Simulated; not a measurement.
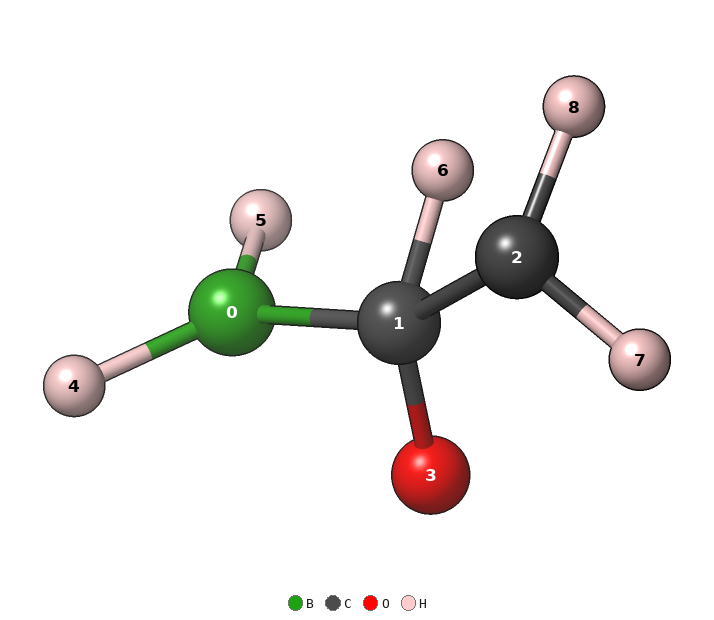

Starting geometry of the run. Atoms are numbered from 0, in the order of the input.

The calculation was set up as follows.

```yaml
crystal:
  periodic: [false, false, false]
  atoms:
    - {symbol: B, position_ang: [-0.709500, 1.141076, -0.824452]}
    - {symbol: C, position_ang: [0.102586, 0.033010, -0.170014]}
    - {symbol: C, position_ang: [0.442976, -0.952068, 0.863622]}
    - {symbol: O, position_ang: [0.737708, 0.235095, -1.216077]}
    - {symbol: H, position_ang: [-1.623755, 0.837951, -1.530215]}
    - {symbol: H, position_ang: [-0.458112, 2.274451, -0.545034]}
    - {symbol: H, position_ang: [0.098779, 0.388197, 0.828699]}
    - {symbol: H, position_ang: [1.342714, -1.513492, 0.608820]}
    - {symbol: H, position_ang: [0.572611, -0.429110, 1.815531]}
basis:
  gaussian: {orbitals: def2-SVP}
hamiltonian: {xc: pbe, dispersion: d4}
relax: {f_tol: 0.03, max_steps: 250}
```

It was started with:

```sh
dft run in.yaml --threads 2 --pin off --events-out ev --progress --plain --max-ram 4352MiB
```

Output (its end):

```
903 factors; their error is unknown
mean field -4868.73352771 eV, -178.9226569974 hartree, gradient 1.1e-5 eV, S^2 0.000000; 1 other end points of the search recorded, 0 dependent functions left out
the calculation of the forces begins
reference -4868.73356114 eV, -178.9226582258 hartree; 15, 15 occupied and 66, 66 virtual orbitals, 903 factors
Total energy: -4868.85799449 eV, -178.9272310671 hartree
Atom 0 at    -0.763150     1.247215    -1.324685 Å, force     0.003406    -0.004008     0.003382 eV/Å
Atom 1 at     0.292690     0.104850     0.510889 Å, force    -0.000837    -0.006446    -0.005089 eV/Å
Atom 2 at     0.841384    -1.007577     1.018727 Å, force    -0.002879     0.011295     0.001928 eV/Å
Atom 3 at    -0.202815     0.137282    -0.771360 Å, force     0.000910    -0.001206    -0.002163 eV/Å
Atom 4 at    -1.159210     1.135030    -2.466676 Å, force    -0.000243     0.002931     0.003563 eV/Å
Atom 5 at    -0.842272     2.277025    -0.672859 Å, force    -0.001788    -0.000392    -0.003100 eV/Å
Atom 6 at     0.199299     1.054892     1.069254 Å, force     0.002268    -0.001506     0.003333 eV/Å
Atom 7 at     0.910902    -1.928515     0.421511 Å, force    -0.000994    -0.000811    -0.002189 eV/Å
Atom 8 at     1.229179    -1.005093     2.046078 Å, force     0.000156     0.000144     0.000336 eV/Å
Dipole moment:     0.092239    -0.002160     0.242052 e Å
```

The calculation behind this (9 atoms in its input) took 27 s (wall time) on 2 threads of Arm Neoverse V1. The host was shared with other jobs. The program was a development build.
